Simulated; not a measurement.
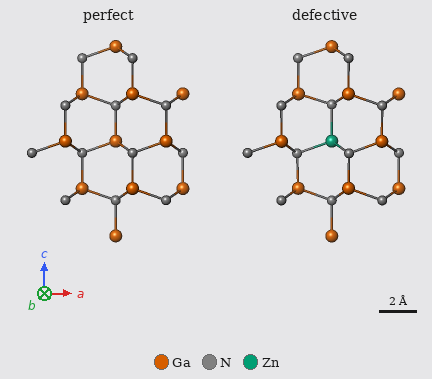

Left: perfect GaN. Right: the same region with one point defect, after relaxing the atoms in a supercell of 192 sites. The picture is a ball-and-stick view of the atoms within 5.4 Å of one point, in a slice 3.4 Å thick across the line of sight, seen along the b axis.

Level of theory: DFT, PBEsol, PAW, plane waves. Set-up: plane-wave cutoff 420 eV; k-point mesh 1 × 1 × 1; mesh shifted by (0.25, 0.25, 0.25); no spin polarisation. Fermi-Dirac smearing of 0.01 eV. A uniform background neutralises the charged cell. The axes drawn are those of the host's conventional cell.

**What kind of defect was made?**

A gallium atom is replaced by zinc.

The charge state of the cell is −1.

**What does the relaxation do around it?**

In the host the Ga atom has 4 N at 1.95 Å; the Zn atom ends with 4 N at 2.01 Å. Of the host's atoms, a nitrogen atom moves furthest from its site, by 0.07 Å.

Limits of the set-up: the cell is charged, on a uniform background, and energies carry no finite-size correction.

The PBEsol relaxation behind this (192 atoms in its input) took 19 s of wall time on one NVIDIA GB300 GPU, with 8 threads of Arm Neoverse V2. The machine was shared with other jobs. The program was a development build.
